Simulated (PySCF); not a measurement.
## Geometry relaxation of Si2F6

The run: geometry relaxation of Si2F6, SMILES F[Si](F)(F)[Si](F)(F)F. Method and program: PBE0/pcSseg-1 tight geometry optimisation and Hessian, gas phase (PySCF 2.14.0).

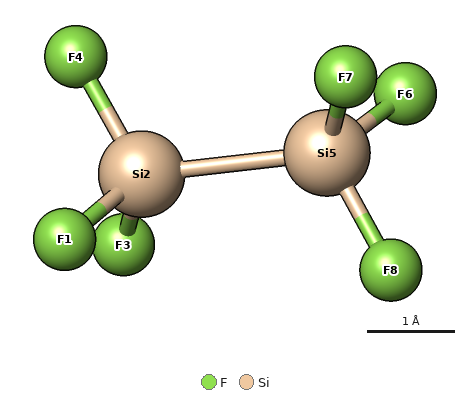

**Figure 1.** The input geometry (ball-and-stick view, seen at a tilt; atoms are numbered from 1 in the order of the input).

**The input**
```
{"job": {"xc": "PBE0", "basis": "pcSseg-1", "grid": 4, "temperatures": [250, 350], "hess_step": 0.02, "kind": "geom"}, "charge": 0, "multiplicity": 1}
F      1.863508    -0.582091    -1.207995
Si     1.125065    -0.011795     0.070574
F      1.677912    -0.892440     1.263951
F      1.780485     1.410738     0.299023
Si    -1.115740     0.021238    -0.095106
F     -1.856933     0.518435     1.212113
F     -1.671967     0.962545    -1.239638
F     -1.766101    -1.388980    -0.401183
```

The first line tells a small driver script what to run in PySCF; the rest is the geometry in Å.

Run as:
```bash
OMP_NUM_THREADS=1 python <driver script> task.json out
```

**The program's output**
```
step   0  E = -32042.5982330 eV  max force = 1.93228
step   1  E = -32042.7363710 eV  max force = 0.76096
step   2  E = -32042.8223994 eV  max force = 0.04162
step   3  E = -32042.8232164 eV  max force = 0.03618
step   4  E = -32042.8233852 eV  max force = 0.02548
step   5  E = -32042.8234099 eV  max force = 0.00450
step   6  E = -32042.8234130 eV  max force = 0.00106
step   7  E = -32042.8234130 eV  max force = 0.00106
step   8  E = -32042.8234136 eV  max force = 0.00016
harmonic wavenumbers (cm-1): 19.9 99.1 99.9 189.2 189.5 213.9 291.4 291.6 322.2 322.4 387.3 538.1 799.7 900.3 964.6 964.7 975.1 975.2
```

**Trajectory as extended XYZ (Å, eV, eV/Å), 9 frames, from step=0 to step=8**
```
8
Properties=species:S:1:pos:R:3:forces:R:3 step=0 energy=-32042.59823
F     1.8635   -0.5821   -1.2080   -0.2648  -0.2695  -0.6847
Si    1.1251   -0.0118    0.0706    1.9279  -0.0283   0.1410
F     1.6779   -0.8924    1.2640   -0.3606  -0.4283   0.5484
F     1.7805    1.4107    0.2990   -0.3050   0.7138   0.0664
Si   -1.1157    0.0212   -0.0951   -1.9323   0.0268  -0.1424
F    -1.8569    0.5184    1.2121    0.2646   0.2366   0.6965
F    -1.6720    0.9625   -1.2396    0.3609   0.4602  -0.5245
F    -1.7661   -1.3890   -0.4012    0.3092  -0.7114  -0.1008
8
Properties=species:S:1:pos:R:3:forces:R:3 step=1 energy=-32042.73637
F     1.7499   -0.5847   -1.3026    0.2323   0.1410   0.3845
Si    1.1595   -0.0120    0.0726   -0.7599   0.0053  -0.0518
F     1.5518   -0.9611    1.3028    0.2839   0.2418  -0.2952
F     1.6598    1.4887    0.3271    0.2552  -0.3898  -0.0356
Si   -1.1506    0.0211   -0.0973    0.7610  -0.0028   0.0496
F    -1.7415    0.5691    1.2876   -0.2331  -0.1353  -0.3862
F    -1.5436    0.9920   -1.3102   -0.2833  -0.2524   0.2913
F    -1.6491   -1.4756   -0.3783   -0.2560   0.3922   0.0434
8
Properties=species:S:1:pos:R:3:forces:R:3 step=2 energy=-32042.82240
F     1.8046   -0.6457   -1.2393    0.0075   0.0061   0.0064
Si    1.1569   -0.0122    0.0726    0.0409   0.0020   0.0037
F     1.6120   -0.8815    1.3292    0.0078   0.0020  -0.0081
F     1.7250    1.4668    0.2511    0.0079  -0.0099   0.0022
Si   -1.1479    0.0216   -0.0973   -0.0416  -0.0015   0.0000
F    -1.8025    0.4867    1.2800   -0.0065   0.0004  -0.0105
F    -1.6093    1.0320   -1.2409   -0.0080  -0.0075   0.0028
F    -1.7027   -1.4300   -0.4537   -0.0080   0.0083   0.0035
8
Properties=species:S:1:pos:R:3:forces:R:3 step=3 energy=-32042.82322
F     1.8118   -0.5808   -1.2645    0.0042  -0.0121  -0.0305
Si    1.1585   -0.0119    0.0728    0.0130  -0.0035  -0.0016
F     1.6187   -0.9361    1.2863    0.0004  -0.0216   0.0272
F     1.7251    1.4566    0.3199    0.0028   0.0362   0.0066
Si   -1.1495    0.0214   -0.0971   -0.0120   0.0007  -0.0039
F    -1.8046    0.5517    1.2549   -0.0059   0.0129   0.0333
F    -1.6112    0.9777   -1.2850   -0.0001   0.0215  -0.0266
F    -1.7126   -1.4409   -0.3856   -0.0023  -0.0341  -0.0045
8
Properties=species:S:1:pos:R:3:forces:R:3 step=4 energy=-32042.82339
F     1.8130   -0.5585   -1.2752   -0.0089   0.0057   0.0137
Si    1.1592   -0.0121    0.0727    0.0255   0.0018   0.0027
F     1.6194   -0.9567    1.2722   -0.0071   0.0097  -0.0123
F     1.7226    1.4547    0.3448   -0.0085  -0.0167  -0.0036
Si   -1.1501    0.0215   -0.0973   -0.0255  -0.0010  -0.0015
F    -1.8035    0.5755    1.2476    0.0091  -0.0057  -0.0137
F    -1.6101    0.9597   -1.3019    0.0071  -0.0097   0.0123
F    -1.7142   -1.4465   -0.3611    0.0083   0.0160   0.0024
8
Properties=species:S:1:pos:R:3:forces:R:3 step=5 energy=-32042.82341
F     1.8120   -0.5675   -1.2714    0.0015  -0.0007  -0.0021
Si    1.1593   -0.0120    0.0727   -0.0045   0.0000  -0.0002
F     1.6185   -0.9488    1.2781    0.0011  -0.0016   0.0018
F     1.7229    1.4559    0.3350    0.0012   0.0022   0.0008
Si   -1.1502    0.0215   -0.0973    0.0045   0.0004   0.0004
F    -1.8034    0.5662    1.2510   -0.0014   0.0009   0.0017
F    -1.6099    0.9671   -1.2955   -0.0010   0.0013  -0.0019
F    -1.7130   -1.4447   -0.3709   -0.0013  -0.0026  -0.0004
8
Properties=species:S:1:pos:R:3:forces:R:3 step=6 energy=-32042.82341
F     1.8121   -0.5644   -1.2726   -0.0003   0.0004   0.0009
Si    1.1592   -0.0120    0.0727    0.0011  -0.0001  -0.0001
F     1.6187   -0.9514    1.2760   -0.0002   0.0004  -0.0006
F     1.7227    1.4554    0.3383   -0.0003  -0.0007   0.0001
Si   -1.1502    0.0215   -0.0973   -0.0010   0.0000  -0.0003
F    -1.8033    0.5694    1.2498    0.0002  -0.0003  -0.0008
F    -1.6098    0.9646   -1.2976    0.0003  -0.0006   0.0006
F    -1.7133   -1.4453   -0.3676    0.0002   0.0008   0.0001
8
Properties=species:S:1:pos:R:3:forces:R:3 step=7 energy=-32042.82341
F     1.8121   -0.5644   -1.2726   -0.0003   0.0004   0.0009
Si    1.1592   -0.0120    0.0727    0.0011  -0.0001  -0.0001
F     1.6187   -0.9514    1.2760   -0.0002   0.0004  -0.0006
F     1.7227    1.4554    0.3383   -0.0003  -0.0007   0.0001
Si   -1.1502    0.0215   -0.0973   -0.0010   0.0000  -0.0003
F    -1.8033    0.5694    1.2498    0.0002  -0.0003  -0.0008
F    -1.6098    0.9646   -1.2976    0.0003  -0.0006   0.0006
F    -1.7133   -1.4453   -0.3676    0.0002   0.0008   0.0001
8
Properties=species:S:1:pos:R:3:forces:R:3 step=8 energy=-32042.82341
F     1.8122   -0.5630   -1.2732    0.0001   0.0001   0.0001
Si    1.1593   -0.0120    0.0727    0.0000   0.0000   0.0001
F     1.6188   -0.9526    1.2751   -0.0001   0.0000   0.0000
F     1.7226    1.4552    0.3398   -0.0001   0.0000   0.0002
Si   -1.1502    0.0215   -0.0973    0.0000   0.0000  -0.0001
F    -1.8033    0.5708    1.2492   -0.0001   0.0000  -0.0001
F    -1.6098    0.9634   -1.2985    0.0001   0.0000  -0.0001
F    -1.7134   -1.4455   -0.3661    0.0000   0.0000  -0.0001
```

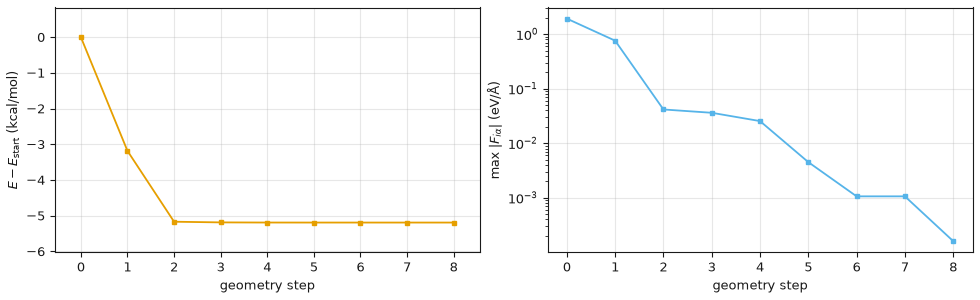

**Figure 2.** Progress of the relaxation, step by step (steps are counted from 0).

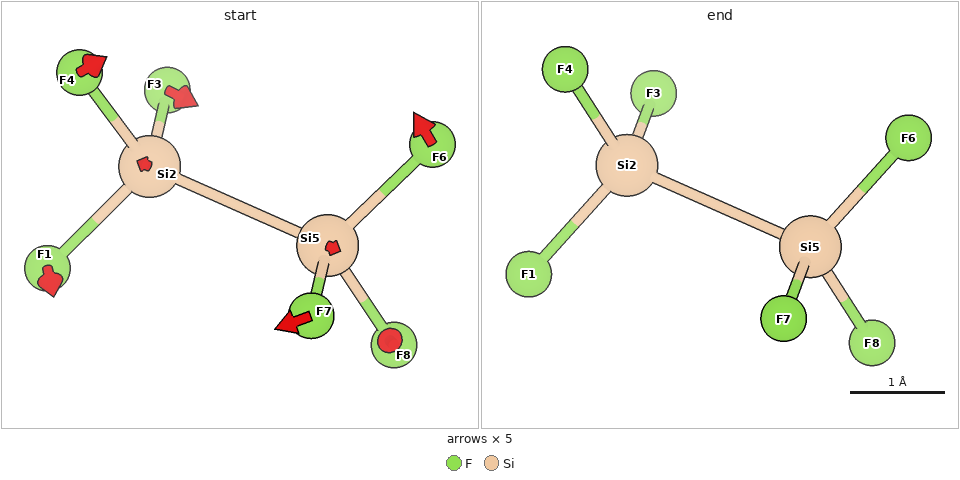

**Figure 3.** Before (left) and after (right) the relaxation, at one scale (ball-and-stick view, seen at a tilt). The red arrows give the displacements, magnified 5 times. After 8 geometry steps the energy has fallen by 5.19 kcal/mol. Largest force component: 1.9 eV/Å at the start, 0.00016 eV/Å at the end. The largest move after the best rigid fit is that of F7, 0.086 Å. By element the largest moves are F 0.086 Å, Si 0.035 Å. Among the contacts that change: Si2–Si5 2.247 → 2.316 Å, F1–Si2 1.583 → 1.594 Å. Among the angles that change: F6–Si5–F7 104.2° → 108.3°, Si2–Si5–F6 114.2° → 110.6°. (Atoms are counted from 1 in the order of the input.)

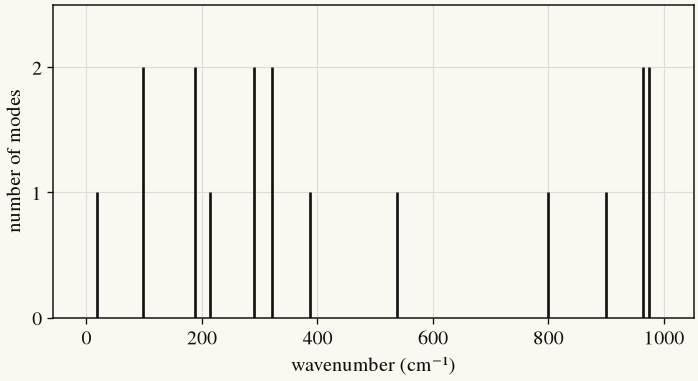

**Figure 4.** Harmonic vibrational wavenumbers from the force constants; neighbouring modes closer than 4 cm⁻¹ are counted in one stick. 18 modes from 20 to 975 cm⁻¹, none imaginary.

**Summary**

```csv
quantity,value
outcome,converged
"wavenumbers, lowest and highest",20 and 975 cm⁻¹
hardware,"1 CPU thread, shared host"
wall time,13 min
peak memory,1.1 GiB
```

Hardware used: one thread of AMD EPYC 9R45. The machine was shared with other jobs.
